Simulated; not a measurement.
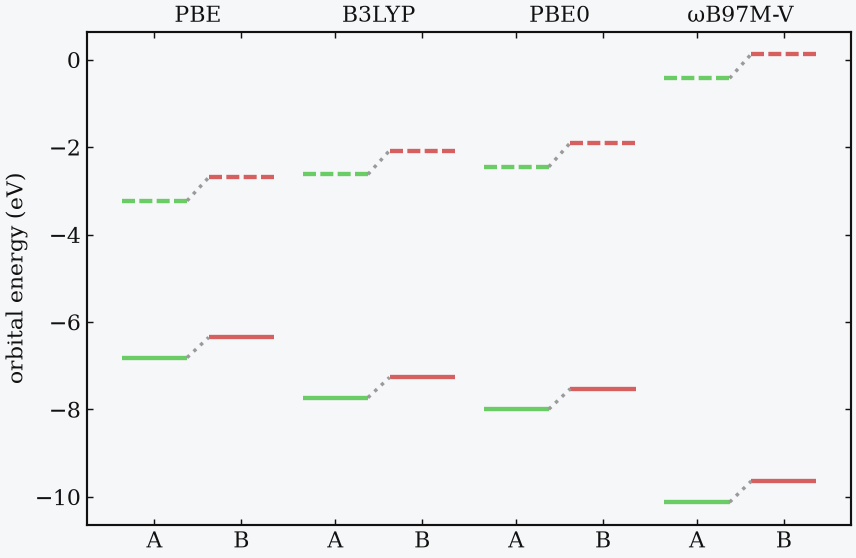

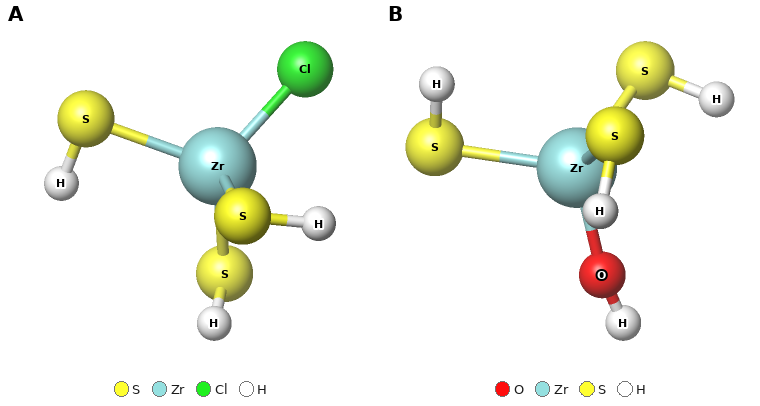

One change: A, ZrH₃S₃Cl (SMILES [SH][Zr]([SH])([SH])[Cl]), becomes B, ZrH₄S₃O (SMILES [OH][Zr]([SH])([SH])[SH]). Cl on Zr is replaced by OH. HOMO (solid) and LUMO (dashed) computed in def2-TZVPP at PBE0-D4/def2-TZVP geometries, both minima by their frequencies, gas phase. Empty levels above zero depend strongly on the basis.

What does the change do to HOMO and LUMO?

Answer. PBE: the HOMO rises by 0.46 eV, the LUMO rises by 0.53 eV, and the separation goes from 3.59 to 3.66 eV. B3LYP: the HOMO rises by 0.46 eV, the LUMO rises by 0.55 eV, and the separation goes from 5.11 to 5.19 eV. PBE0: the HOMO rises by 0.47 eV, the LUMO rises by 0.55 eV, and the separation goes from 5.55 to 5.63 eV. ωB97M-V: the HOMO rises by 0.48 eV, the LUMO rises by 0.56 eV, and the separation goes from 9.70 to 9.77 eV.

Do the functionals agree on the effect?

Answer. They agree on the direction for both levels; the HOMO shift lies between 0.46 and 0.48 eV and the LUMO shift between 0.53 and 0.56 eV, while the separations themselves differ by up to 6.1 eV between functionals.

Note: core potentials past krypton.
